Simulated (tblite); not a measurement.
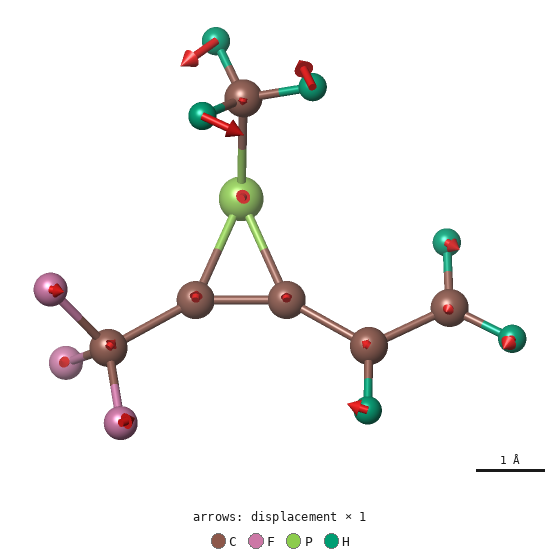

This is a relaxation of C$_{6}$H$_{6}$F$_{3}$P. The starting structure is drawn; red arrows show the displacements, at their true length. The two geometries are superimposed by the best rigid fit.

The picture is a ball-and-stick view, seen face on.

Level of theory: tblite, GFN2-xTB geometry optimisation, gas phase. 

Q: Describe the change and its energy.

A: The largest move after the best rigid fit is that of an H atom, 0.77 Å. Largest moves by element: H 0.77 Å, F 0.29 Å, P 0.24 Å, C 0.18 Å. Some distances before and after: C–F 1.403 → 1.344 Å, C–C 1.517 → 1.467 Å, C–C 1.450 → 1.423 Å, C–C 1.350 → 1.324 Å. Bond angles that change, for instance: C–P–C 113.6° → 100.8°, C–P–C 111.6° → 101.1°, C–C–F 104.3° → 112.8°. Among other motions, torsion angles change about C–P by about 45°. After 108 geometry steps the energy has fallen by 0.607 eV.

The GFN2-xTB geometry optimisation behind this (16 atoms in its input) took 0.89 s of wall time on one thread of Intel Xeon Platinum 8488C, with a peak memory of 0.18 GiB. The host was shared with other jobs, which can slow a run.
